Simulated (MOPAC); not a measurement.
# Run report: GaAsH₆, geometry relaxation (part 1 of 2)

System: GaAsH₆, SMILES [GaH3-][AsH3+].
Method: PM6-D3, closed shell, dispersion D3 (MOPAC 23.2.5).

The atoms were displaced at random from an optimised geometry.

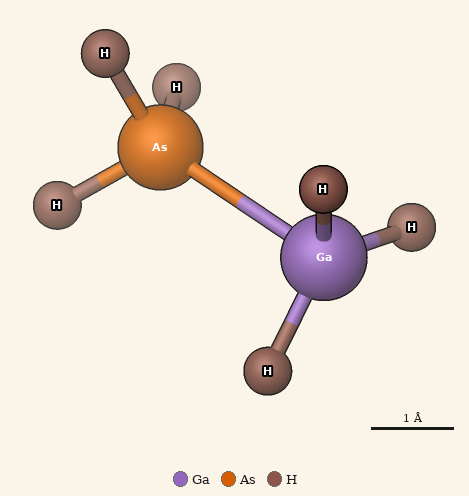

The input geometry (ball-and-stick view, seen at a tilt). Sticks mark near contacts. Bond lengths as drawn: As–Ga 2.66 Å, As–H 1.51 to 1.52 Å and Ga–H 1.55 to 1.59 Å.

## Results in brief

| quantity | value |
| --- | --- |
| outcome | converged |
| total energy | −9.813562 hartree |
| dispersion energy | −0.001938 hartree |
| heat of formation | 0.71 kcal/mol |
| basis functions | 19 |
| largest force | 0.001 eV/Å |
| HOMO | −10.97 eV |
| LUMO | 0.00 eV |
| dipole moment | 6.86 D |
| hardware | 1 thread of Intel Xeon (Granite Rapids), 128 GiB of memory available, shared host |
| peak memory | 0.07 GiB |

## Remarks

MOPAC's energies along a path are heats of formation.

## Input (run.mop)
```
PM6-D3 MULLIK GNORM=0.05 GRADIENTS CYCLES=300 DISP AUX(PRECISION=6) THREADS=1
AsGaH6 optimise

Ga    -0.485324 1     0.129597 1    -1.481120 1
As     0.363785 1    -0.116256 1     1.028627 1
H      0.412912 1    -0.989850 1    -2.079120 1
H     -1.998993 1    -0.164206 1    -1.172797 1
H     -0.038147 1     1.646577 1    -1.634966 1
H      1.005665 1     1.047230 1     1.761269 1
H      1.403775 1    -1.148354 1     1.391894 1
H     -0.599479 1    -0.486326 1     2.141708 1
```

Command:
```bash
mopac run.mop
```

## What the program printed
```
MOPAC v23.2.5
PM6-D3 CALCULATION RESULTS

 *  PM6-D3     - CORRECT DISPERSION USING D3 METHOD
 *  THREADS=1  - MULTI-THREADING NOT USED
 *  CYCLES=    - DO A MAXIMUM OF 300 STEPS
 *  GNORM      - EXIT WHEN GRADIENT NORM DROPS BELOW 0.050
 *  AUX        - OUTPUT AUXILIARY INFORMATION
 *  GRADIENTS  - ALL GRADIENTS TO BE PRINTED
 *  DISP       - PRINT DISPERSION AND HYDROGEN BOND ENERGIES
 *  MULLIK     - THE MULLIKEN ANALYSIS TO BE PERFORMED
PM6-D3 MULLIK GNORM=0.05 GRADIENTS CYCLES=300 DISP AUX(PRECISION=6) THREADS=1
 AsGaH6 optimise

   ATOM   CHEMICAL          X               Y               Z
  NUMBER   SYMBOL      (ANGSTROMS)     (ANGSTROMS)     (ANGSTROMS)

     1      Ga         -0.48532400  *   0.12959700  *  -1.48112000  *
     2      As          0.36378500  *  -0.11625600  *   1.02862700  *
     3       H          0.41291200  *  -0.98985000  *  -2.07912000  *
     4       H         -1.99899300  *  -0.16420600  *  -1.17279700  *
     5       H         -0.03814700  *   1.64657700  *  -1.63496600  *
     6       H          1.00566500  *   1.04723000  *   1.76126900  *
     7       H          1.40377500  *  -1.14835400  *   1.39189400  *
     8       H         -0.59947900  *  -0.48632600  *   2.14170800  *

          CARTESIAN COORDINATES

    NO.       ATOM           X           Y           Z

     1        Ga         -0.4853      0.1296     -1.4811
     2        As          0.3638     -0.1163      1.0286
     3         H          0.4129     -0.9899     -2.0791
     4         H         -1.9990     -0.1642     -1.1728
     5         H         -0.0381      1.6466     -1.6350
     6         H          1.0057      1.0472      1.7613
     7         H          1.4038     -1.1484      1.3919
     8         H         -0.5995     -0.4863      2.1417

           Empirical Formula: H6 Ga As  =     8 atoms

      MOLECULAR POINT GROUP   :   C1

      RHF CALCULATION, NO. OF DOUBLY OCCUPIED LEVELS = 7

          Geometry optimization using EF

          DIAGONAL MATRIX USED AS START HESSIAN
```

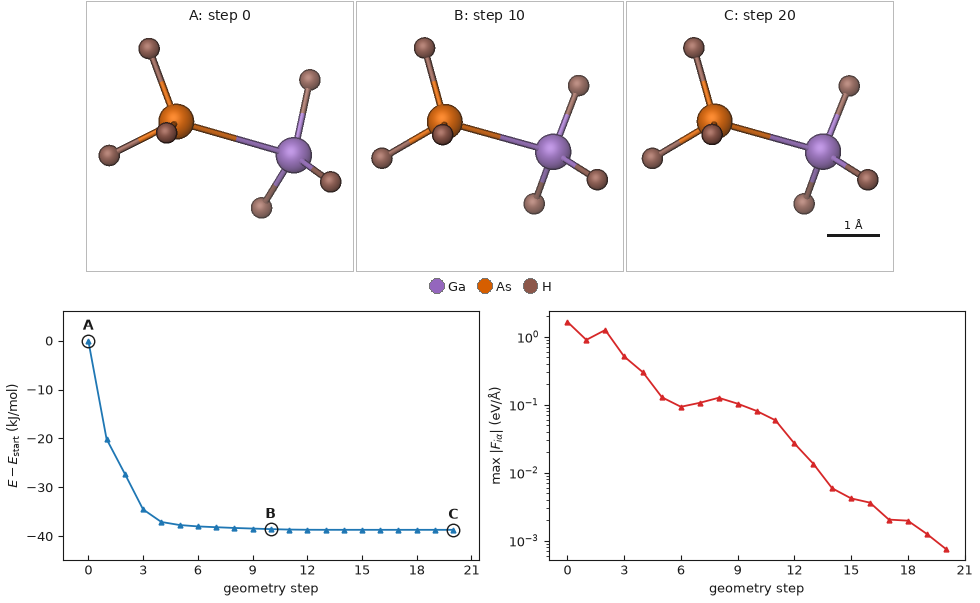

Frames of the relaxation (ball-and-stick view, seen at a tilt) above the curves, on which the letters mark them (steps are counted from 0).

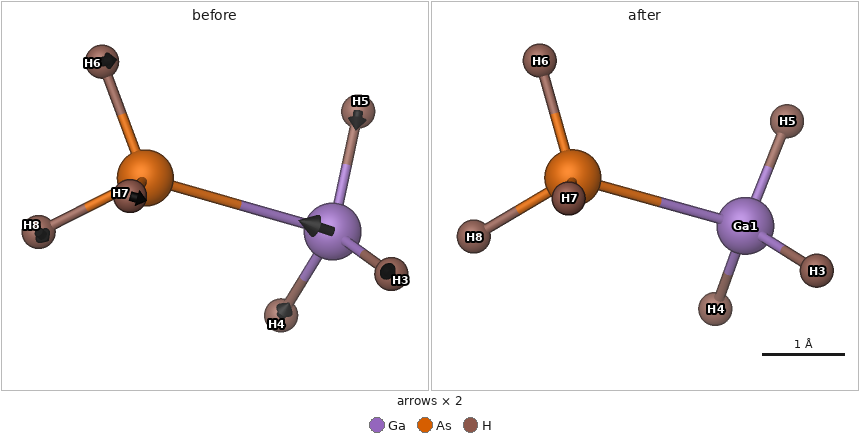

Before (left) and after (right) the relaxation, at one scale (ball-and-stick view, seen at a tilt). The black arrows give the displacements, magnified 2 times. Over 20 geometry steps the energy falls by 38.7 kJ/mol. Largest force component: 1.7 eV/Å at the start, 0.00076 eV/Å at the end. Ga1 moves most after the best rigid fit: 0.24 Å. Largest moves by element: Ga 0.24 Å, H 0.13 Å, As 0.03 Å. Among the contacts that change: Ga1–As2 2.661 → 2.451 Å, Ga1–H5 1.589 → 1.495 Å, Ga1–H4 1.572 → 1.495 Å, Ga1–H3 1.555 → 1.495 Å. Among the angles that change: As2–Ga1–H5 95.1° → 105.3°, As2–Ga1–H3 96.4° → 105.3°, H7–As2–H8 95.4° → 102.7°. (Atoms are counted from 1 in the order of the input.)

```
 CYCLE:     1 TIME:   0.004 TIME LEFT:  2.00D  GRAD.:    67.394 HEAT:  9.960946
 CYCLE:     2 TIME:   0.000 TIME LEFT:  2.00D  GRAD.:    40.343 HEAT:  5.153926
 CYCLE:     3 TIME:   0.000 TIME LEFT:  2.00D  GRAD.:    47.577 HEAT:  3.455886
 CYCLE:     4 TIME:   0.000 TIME LEFT:  2.00D  GRAD.:    19.770 HEAT:  1.714542
 CYCLE:     5 TIME:   0.004 TIME LEFT:  2.00D  GRAD.:    11.066 HEAT:  1.098704
 CYCLE:     6 TIME:   0.000 TIME LEFT:  2.00D  GRAD.:     6.686 HEAT: 0.9495522
 CYCLE:     7 TIME:   0.000 TIME LEFT:  2.00D  GRAD.:     4.458 HEAT: 0.8813843
 CYCLE:     8 TIME:   0.000 TIME LEFT:  2.00D  GRAD.:     3.927 HEAT: 0.8426590
 CYCLE:     9 TIME:   0.004 TIME LEFT:  2.00D  GRAD.:     4.139 HEAT: 0.8059907
 CYCLE:    10 TIME:   0.000 TIME LEFT:  2.00D  GRAD.:     3.863 HEAT: 0.7764274
 CYCLE:    11 TIME:   0.000 TIME LEFT:  2.00D  GRAD.:     3.849 HEAT: 0.7484687
 CYCLE:    12 TIME:   0.000 TIME LEFT:  2.00D  GRAD.:     2.679 HEAT: 0.7274513
 CYCLE:    13 TIME:   0.000 TIME LEFT:  2.00D  GRAD.:     1.419 HEAT: 0.7175492
 CYCLE:    14 TIME:   0.004 TIME LEFT:  2.00D  GRAD.:     0.647 HEAT: 0.7151846
 CYCLE:    15 TIME:   0.000 TIME LEFT:  2.00D  GRAD.:     0.333 HEAT: 0.7146614
 CYCLE:    16 TIME:   0.000 TIME LEFT:  2.00D  GRAD.:     0.234 HEAT: 0.7144911
 CYCLE:    17 TIME:   0.000 TIME LEFT:  2.00D  GRAD.:     0.154 HEAT: 0.7143276
 CYCLE:    18 TIME:   0.000 TIME LEFT:  2.00D  GRAD.:     0.103 HEAT: 0.7142697
 CYCLE:    19 TIME:   0.004 TIME LEFT:  2.00D  GRAD.:     0.069 HEAT: 0.7142529
 CYCLE:    20 TIME:   0.000 TIME LEFT:  2.00D  GRAD.:     0.055 HEAT: 0.7142456
 CYCLE:    21 TIME:   0.000 TIME LEFT:  2.00D  GRAD.:     0.037 HEAT: 0.7142404

     GRADIENT =  0.03664 IS LESS THAN CUTOFF =  0.05000

 -------------------------------------------------------------------------------
 PM6-D3 MULLIK GNORM=0.05 GRADIENTS CYCLES=300 DISP AUX(PRECISION=6) THREADS=1
 AsGaH6 optimise

     GEOMETRY OPTIMISED USING EIGENVECTOR FOLLOWING (EF).
     SCF FIELD WAS ACHIEVED

                              PM6-D3 CALCULATION

          FINAL HEAT OF FORMATION =          0.71424 KCAL/MOL =       2.98838 KJ/MOL

          TOTAL ENERGY            =      -6158.10332 KCAL/MOL = ELECTRONIC ENERGY + CORE-CORE REPULSION
          ENERGY OF ATOMS         =       6160.03372 KCAL/MOL
                              SUM =          1.93040 KCAL/MOL
          DISPERSION ENERGY       =         -1.21616 KCAL/MOL
                              SUM =          0.71424 KCAL/MOL = FINAL HEAT OF FORMATION

          TOTAL ENERGY            =       -267.04063 EV
          ELECTRONIC ENERGY       =       -693.71279 EV
          CORE-CORE REPULSION     =        426.67216 EV
          COSMO AREA              =        105.06 SQUARE ANGSTROMS
          COSMO VOLUME            =         88.35 CUBIC ANGSTROMS

          GRADIENT NORM           =          0.03664          =       0.01295 PER ATOM
          IONIZATION POTENTIAL    =         10.971446 EV
          HOMO LUMO ENERGIES (EV) =        -10.971  0.004
          NO. OF FILLED LEVELS    =          7
          MOLECULAR WEIGHT        =        150.7040         POINT GROUP:  C3v

          MOLECULAR DIMENSIONS (Angstroms)

            Atom       Atom       Distance
            H     6    H     3     4.25044
            H     7    H     5     3.96682
            H     4    H     5     2.17014

          SCF CALCULATIONS        =         22

          WALL-CLOCK TIME         =      0.027 SECONDS
          COMPUTATION TIME        =      0.025 SECONDS

       FINAL  POINT  AND  DERIVATIVES

   PARAMETER     ATOM    TYPE            VALUE        GRADIENT
      1          1 Ga    CARTESIAN X    -0.436689      0.007325  KCAL/ANGSTROM
      2          1 Ga    CARTESIAN Y     0.121480     -0.012912  KCAL/ANGSTROM
      3          1 Ga    CARTESIAN Z    -1.335171      0.002919  KCAL/ANGSTROM
      4          2 As    CARTESIAN X     0.343145      0.008733  KCAL/ANGSTROM
      5          2 As    CARTESIAN Y    -0.113708     -0.004393  KCAL/ANGSTROM
      6          2 As    CARTESIAN Z     0.976979      0.006865  KCAL/ANGSTROM
      7          3  H    CARTESIAN X     0.321656     -0.000394  KCAL/ANGSTROM
      8          3  H    CARTESIAN Y    -0.904933      0.010741  KCAL/ANGSTROM
      9          3  H    CARTESIAN Z    -2.113244     -0.004686  KCAL/ANGSTROM
     10          4  H    CARTESIAN X    -1.906993     -0.009176  KCAL/ANGSTROM
     11          4  H    CARTESIAN Y    -0.142532     -0.009167  KCAL/ANGSTROM
     12          4  H    CARTESIAN Z    -1.283600     -0.004713  KCAL/ANGSTROM
     13          5  H    CARTESIAN X    -0.100848     -0.004509  KCAL/ANGSTROM
     14          5  H    CARTESIAN Y     1.525318      0.001872  KCAL/ANGSTROM
     15          5  H    CARTESIAN Z    -1.723186      0.005709  KCAL/ANGSTROM
     16          6  H    CARTESIAN X     0.963763     -0.006565  KCAL/ANGSTROM
     17          6  H    CARTESIAN Y     1.104344     -0.007430  KCAL/ANGSTROM
     18          6  H    CARTESIAN Z     1.576840     -0.002058  KCAL/ANGSTROM
     19          7  H    CARTESIAN X     1.385658     -0.005054  KCAL/ANGSTROM
     20          7  H    CARTESIAN Y    -1.157714      0.017556  KCAL/ANGSTROM
     21          7  H    CARTESIAN Z     1.204436      0.002180  KCAL/ANGSTROM
     22          8  H    CARTESIAN X    -0.704093      0.009640  KCAL/ANGSTROM
     23          8  H    CARTESIAN Y    -0.473863      0.003733  KCAL/ANGSTROM
     24          8  H    CARTESIAN Z     1.978043     -0.006215  KCAL/ANGSTROM

   ATOM   CHEMICAL          X               Y               Z
  NUMBER   SYMBOL      (ANGSTROMS)     (ANGSTROMS)     (ANGSTROMS)

     1      Ga         -0.43668916  *   0.12147990  *  -1.33517074  *
     2      As          0.34314526  *  -0.11370792  *   0.97697852  *
     3       H          0.32165554  *  -0.90493327  *  -2.11324435  *
     4       H         -1.90699328  *  -0.14253184  *  -1.28359997  *
     5       H         -0.10084838  *   1.52531826  *  -1.72318634  *
     6       H          0.96376270  *   1.10434356  *   1.57683975  *
     7       H          1.38565756  *  -1.15771436  *   1.20443625  *
     8       H         -0.70409325  *  -0.47386253  *   1.97804258  *

                             CARTESIAN COORDINATES

   1   Ga       -0.436689161     0.121479901    -1.335170736
   2   As        0.343145263    -0.113707922     0.976978519
   3    H        0.321655538    -0.904933270    -2.113244346
   4    H       -1.906993282    -0.142531838    -1.283599966
   5    H       -0.100848378     1.525318262    -1.723186342
   6    H        0.963762702     1.104343562     1.576839746
   7    H        1.385657563    -1.157714364     1.204436245
   8    H       -0.704093252    -0.473862527     1.978042582

           Empirical Formula: H6 Ga As  =     8 atoms

      MOLECULAR POINT GROUP   :   C3v

                  EIGENVALUES
 -18.96908 -18.43505 -14.36803 -14.36781 -10.98992 -10.97172 -10.97145   0.00444
   2.72073   2.72077   2.75698   5.71197   5.71222   5.93175  49.15785  49.15795
  49.84821  49.84829  50.08413

              NET ATOMIC CHARGES AND DIPOLE CONTRIBUTIONS

  ATOM NO.   TYPE          CHARGE      No. of ELECS.   s-Pop       p-Pop       d-Pop
    1         Ga          -1.308233        4.3082     1.28884     3.01939
    2         As           0.674701        4.3253     1.36519     2.94766     0.01245
    3          H           0.223192        0.7768     0.77681
    4          H           0.223179        0.7768     0.77682
    5          H           0.223180        0.7768     0.77682
    6          H          -0.011996        1.0120     1.01200
    7          H          -0.012011        1.0120     1.01201
    8          H          -0.012012        1.0120     1.01201
 DIPOLE           X         Y         Z       TOTAL
 POINT-CHG.     1.954    -0.589     5.793     6.142
 HYBRID         0.228    -0.069     0.678     0.718
 SUM            2.182    -0.658     6.470     6.860

          ATOMIC ORBITAL ELECTRON POPULATIONS

     Atom    s        px        py        pz      x^2-y^2     xz        z^2       yz        xy
    1 Ga   1.28884   1.12684   1.17459   0.71796
    2 As   1.36519   0.95661   0.94636   1.04469   0.00067   0.00367   0.00187   0.00245   0.00379
    3  H   0.77681
    4  H   0.77682
    5  H   0.77682
    6  H   1.01200
    7  H   1.01201
    8  H   1.01201

           MULLIKEN POPULATION ANALYSIS

        MULLIKEN POPULATIONS AND CHARGES

      NO.  ATOM   POPULATION      CHARGE
        1   Ga     4.741370     -1.741370
        2   As     3.674307      1.325693
        3    H     0.699369      0.300631
        4    H     0.699400      0.300600
        5    H     0.699390      0.300610
        6    H     1.162041     -0.162041
        7    H     1.162065     -0.162065
        8    H     1.162058     -0.162058

 *                    *
 * JOB ENDED NORMALLY *
 *                    *

 TOTAL JOB TIME:             0.03 SECONDS

 == MOPAC DONE ==
```

## Trajectory as extended XYZ (Å, eV, eV/Å), 21 frames, from step=0 to step=20
```
8
Properties=species:S:1:pos:R:3:forces:R:3 step=0 energy=0.43195
Ga   -0.4853    0.1296   -1.4811    0.0567   0.4483   0.5838
As    0.3638   -0.1163    1.0286    0.1162  -0.0328   0.7521
H     0.4129   -0.9899   -2.0791   -0.7917   0.9221   0.3098
H    -1.9990   -0.1642   -1.1728    1.4110   0.2815  -0.4790
H    -0.0381    1.6466   -1.6350   -0.5448  -1.6664  -0.0266
H     1.0057    1.0472    1.7613   -0.1266  -0.0413  -0.3958
H     1.4038   -1.1484    1.3919   -0.0288   0.0171  -0.3328
H    -0.5995   -0.4863    2.1417   -0.0920   0.0715  -0.4114
8
Properties=species:S:1:pos:R:3:forces:R:3 step=1 energy=0.22349
Ga   -0.4883    0.1340   -1.4757    0.0763  -0.1313   0.9040
As    0.3672   -0.1177    1.0466    0.0566  -0.0445  -0.7866
H     0.3947   -0.9484   -2.0506   -0.3193   0.2701  -0.0236
H    -1.9667   -0.1549   -1.2338    0.6426   0.1262  -0.2357
H    -0.0522    1.5683   -1.6473   -0.1787  -0.3042  -0.1307
H     1.0022    1.0464    1.7060    0.1423   0.4107   0.0404
H     1.4039   -1.1462    1.3456    0.1755  -0.1847  -0.1465
H    -0.6011   -0.4838    2.0875   -0.5952  -0.1424   0.3788
```
